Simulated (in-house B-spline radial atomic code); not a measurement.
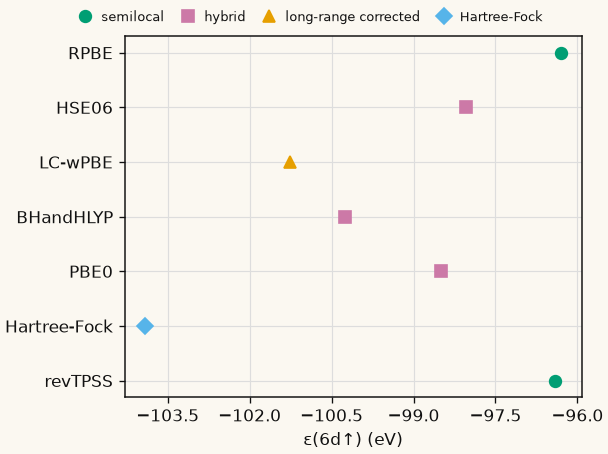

The copernicium ion Cn⁷⁺ in the configuration [Rn] 5f14 6d5 (high spin). All runs are scalar-relativistic, spin-polarised and spherical, computed with an in-house B-spline radial code (spin-free X2C). Hartree-Fock is the average over the configuration. The plot shows the eigenvalue (eV) of the 6d up orbital by 7 methods.

Q: Rank the methods.

A: The deepest is Hartree-Fock (−103.9) and the shallowest RPBE (−96.30), a spread of 7.60 eV. In order (eV): Hartree-Fock (−103.9), LC-wPBE (−101.3), BHandHLYP (−100.3), PBE0 (−98.50), HSE06 (−98.03), revTPSS (−96.41), RPBE (−96.30). On the whole, exact exchange removes self-interaction and deepens occupied levels.

Run times: 7 timed runs behind this took 0.19 to 1.4 s of wall time each (median 0.27 s), on one thread (processor not recorded).
